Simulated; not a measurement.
## Single-point calculation of CH9SbSi2

System: CH9SbSi2, multiplicity 3, SMILES [SiH3]C[SiH2][SbH2].
Method: UKS M06-2X/def2-SVP.

The geometry comes from this level: PBE0-D4/def2-TZVP.

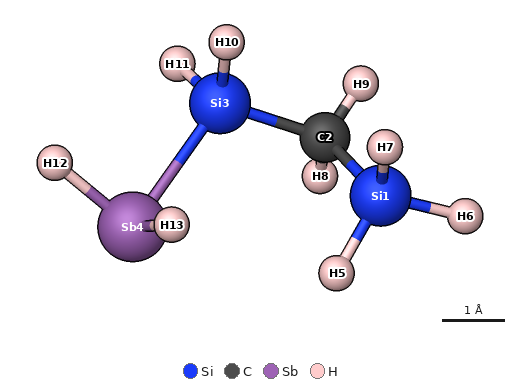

**Figure 1.** The input geometry (ball-and-stick view, seen at a tilt; atoms are numbered from 1 in the order of the input). Sticks mark near contacts.

Outcome:

- outcome: refused by the program
- hardware: 4 threads of Arm Neoverse V1, 23 GiB of memory available, shared host

Diagnosis:

This input holds a deliberate fault: method. The program refused the input: “YAML parse error: error: line 20 column 19: hamiltonian.xc: no functional is named "M06-2X" …”

Input:
```yaml
crystal:
  periodic: [false, false, false]
  atoms:
    - {symbol: Si, position_ang: [-1.354701, 0.276899, 1.296839]}
    - {symbol: C, position_ang: [-0.152535, -1.058601, 0.773624]}
    - {symbol: Si, position_ang: [1.180150, -0.461880, -0.406228]}
    - {symbol: Sb, position_ang: [0.117405, 0.583563, -2.510809]}
    - {symbol: H, position_ang: [-2.113053, 0.759489, 0.109979]}
    - {symbol: H, position_ang: [-2.328364, -0.233008, 2.299286]}
    - {symbol: H, position_ang: [-0.624176, 1.430387, 1.886598]}
    - {symbol: H, position_ang: [-0.714927, -1.866753, 0.294125]}
    - {symbol: H, position_ang: [0.329304, -1.481030, 1.662002]}
    - {symbol: H, position_ang: [2.063386, 0.511096, 0.290999]}
    - {symbol: H, position_ang: [2.020081, -1.604546, -0.863508]}
    - {symbol: H, position_ang: [1.667658, 1.017183, -3.084604]}
    - {symbol: H, position_ang: [-0.069930, 2.092403, -1.733503]}
basis:
  gaussian: {orbitals: def2-SVP, final_grid: {core_spheres: 5, valence_spheres: 4, degree: 11}, point_charges: [{charge: 1.00, position_ang: [6.952, -0.235, 0.122]}]}
magnetization: {spin_polarized: true, initial_magnetization: 2}
hamiltonian: {xc: {name: M06-2X}}
```

Launched with:
```bash
dft run in.yaml --threads 4 --pin off --events-out ev --progress --plain --max-ram 10444MiB
```

What the program printed:
```
Error: YAML parse error: error: line 20 column 19: hamiltonian.xc: no functional is named "M06-2X"; the names, which are not case-sensitive, are SVWN5, SPW92, PBE, PBE0, PBEsol, revPBE, revPBE0, RPBE, rPW86-PBE, HSE06, wPBEh, LC-wPBE, HISS, HF, BLYP, B3LYP, B3LYP5, BHLYP, CAM-B3LYP, r2SCAN, r2SCANh, r2SCAN0, r2SCAN50, B97, wB97, wB97X, wB97X-V, B97M-V, wB97M-V, B2PLYP, B2GP-PLYP, PBE0-DH, PBE-QIDH
  --> <input>:20:19
   |
18 |   gaussian: {orbitals: def2-SVP, final_grid: {core_spheres: 5, valence_spheres: 4, …
19 | magnetization: {spin_polarized: true, initial_magnetization: 2}
20 | hamiltonian: {xc: {name: M06-2X}}
   |                   ^ hamiltonian.xc: no functional is named "M06-2X"; the names, which are not case-sensitive, are SVWN5, SPW92, PBE, PBE0, PBEsol, revPBE, revPBE0, RPBE, rPW86-PBE, HSE06, wPBEh, LC-wPBE, HISS, HF, BLYP, B3LYP, B3LYP5, BHLYP, CAM-B3LYP, r2SCAN, r2SCANh, r2SCAN0, r2SCAN50, B97, wB97, wB97X, wB97X-V, B97M-V, wB97M-V, B2PLYP, B2GP-PLYP, PBE0-DH, PBE-QIDH
```

Cost: the run behind this (13 atoms in its input) lasted 0.05 s of wall time on 4 threads of Arm Neoverse V1. The machine was shared with other jobs. The program was a development build.
